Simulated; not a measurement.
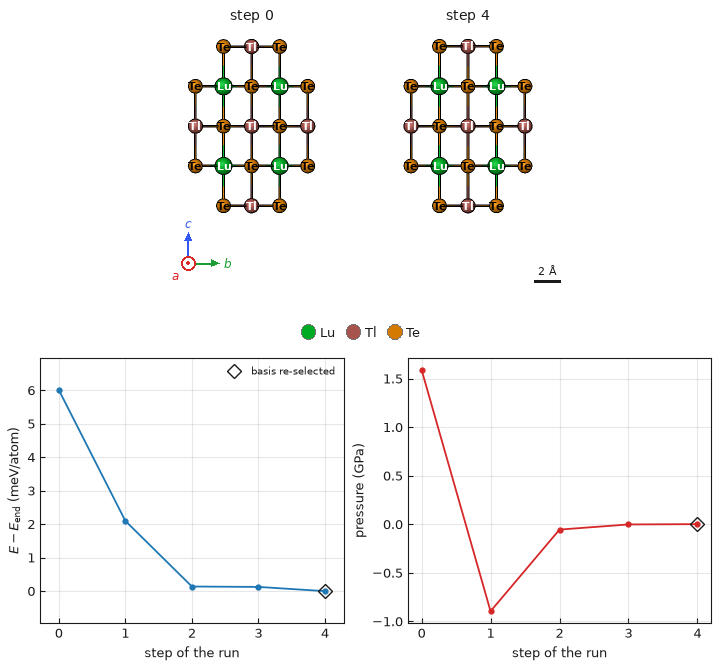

First and last geometry of a relaxation of solid LuTlTe₂ (built on the CaCeN2-123 type type), with the history of the run. Style: ball-and-stick. Shown: the cell of the calculation, along the a axis.

The calculation used DFT, r2SCAN+rVV10, plane waves, PAW. (plane-wave cutoff 500 eV; k-point mesh 6 × 6 × 4; occupations fermi dirac; smearing width 0.03 eV; no spin polarisation; cell and atoms relaxed; force threshold 0.01 eV/Å; at most 120 steps)

> Read the history and describe the run.

It converged. No atom moves by more than 0.005 Å relative to the cell. Cell: a = b 4.397 → 4.461 Å (+1.5 %), c 6.233 → 6.242 Å (+0.1 %). Volume +3.1 %. Some distances before and after: Te–Tl 3.109 → 3.154 Å, Lu–Te 3.109 → 3.154 Å, Lu–Te 3.116 → 3.121 Å, Te–Tl 3.116 → 3.121 Å. The space group stays P4/mmm (No. 123). After 3 accepted moves (4 points after the start) the energy has fallen by 6.0 meV per atom. All forces vanish by symmetry, so only the cell relaxes. Pressure: 1.59 GPa at the start and 0.00 GPa at the end. The SCF was repeated once at an unchanged geometry on a basis and grid sized afresh for the cell, which shifted the energy by 0.1 meV per atom at most. The run took 2.8 min on 2 threads of Intel(R) Xeon(R) Processor @ 2.50GHz (Skylake/Cascade Lake), on a shared host, peak memory 0.95 GiB.
